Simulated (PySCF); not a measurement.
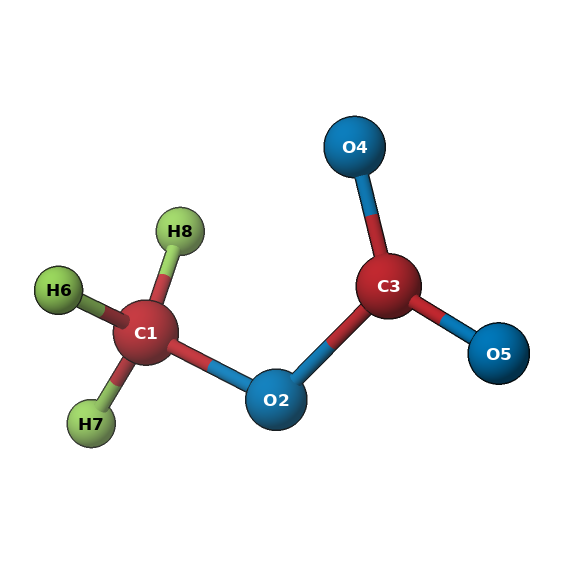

The species has charge −1 and is a spin singlet. Geometry: an end point of a reaction path computed with GFN2-xTB. Method: B3LYP/pcJ-1 indirect spin-spin coupling, non-relativistic, gas phase (PySCF 2.14.0). Isotopes: 13C, 1H, 17O.

Give the spin–spin coupling constants of these pairs, with the number of bonds between them: C1/H7, C3/O5, O2/H7, H6/H7, H7/H8, C1/O5, C1/O4.

```
  pair  bonds apart  J (Hz)
C1, H7            1   134.5
C3, O5            1    20.4
O2, H7            2   −13.8
H6, H7            2    −7.5
H7, H8            2    −9.2
C1, O5            3    −0.7
C1, O4            3    −2.3
```

The B3LYP/pcJ-1 indirect spin-spin coupling run behind this (8 atoms in its input) took 13 s of wall time on one thread of AMD EPYC 7B13, with a peak memory of 0.71 GiB. The host was shared with other jobs, which can slow a run.
